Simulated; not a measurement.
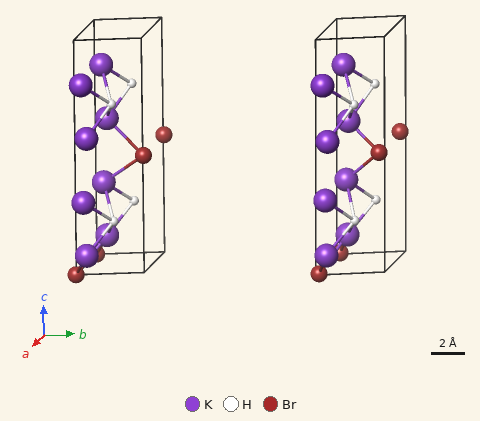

Two geometries of solid K₂HBr (a generated structure, set up in P1) (coarse preliminary run), drawn at one scale. One is the start of a relaxation, the other its converged end. A ball-and-stick model of the cell of the calculation, repeated 2 × 1 × 1 with one cell outlined, seen slightly off an axis.

The calculation used an electronic-structure code, DFT PBE, scalar-relativistic, plane waves, PAW. Settings: plane-wave cutoff 420 eV; k-point mesh 6 × 6 × 1; occupations gaussian; smearing width 0.1 eV; no spin polarisation; cell and atoms relaxed; force threshold 0.025 eV/Å; at most 60 steps.

Which of the two is the end point?

The left one is the relaxed one. The atom that moves furthest relative to the cell is a Br atom (0.45 Å in a general direction near [−2 3 −1]). By element the largest moves are Br 0.45 Å, K 0.24 Å, H 0.13 Å. The drawn cell changes as follows: a 4.382 → 4.306 Å (−1.7 %), b 4.409 → 4.334 Å (−1.7 %), c 15.500 → 15.414 Å (−0.6 %), α 91.6° → 92.7°, β 89.7° → 89.8°, γ 120.1° → 119.7°; the volume changes by −3.7 %. Among the contacts that change: Br–K 3.807 → 3.275 Å, Br–K 2.751 → 3.257 Å, Br–K 2.840 → 3.274 Å, Br–K 3.649 → 3.286 Å. Bond angles that change, for instance: K–Br–K 118.7° → 134.4°, K–Br–K 66.4° → 80.5°, K–Br–K 148.9° → 135.7°. The space group stays P1 (No. 1). Over 4 accepted moves (5 points after the start) the energy falls by 67.4 meV per atom. Largest force component: 1.2 eV/Å at the start, 0.015 eV/Å at the end. Pressure: 0.75 GPa at the start and 0.02 GPa at the end. The SCF was repeated once at an unchanged geometry on a basis and grid sized afresh for the cell, which shifted the energy by 0.1 meV per atom at most. The run took 77 s on 1 thread of Arm Neoverse V2 (shared host), peak memory 0.46 GiB.
